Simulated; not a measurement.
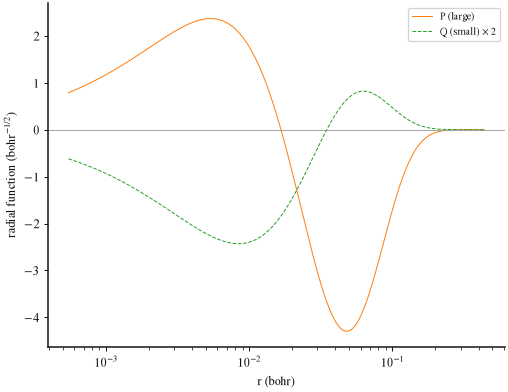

System: U⁸¹⁺ (Z = 92, 11 electrons), configuration [Ne] 3s1. The calculation used the in-house radial solver at this level: Dirac Kohn-Sham, PBEsol, spin-unpolarised, spherical densities, point nucleus.

The plot shows the large and small radial components of the 2s1/2 spinor.

Question: Describe it and give its main numbers.

Answer: The spinor has κ = −1: the large component has l = 0 and 1 radial node (r = 0.0167 bohr), the small one has l = 1. The small component carries 3.1 % of the norm; ⟨r⟩ = 0.0557 bohr and the eigenvalue is −29.47 keV.

Time and hardware: the run behind this took 0.04 s of wall time on one thread (processor not recorded).
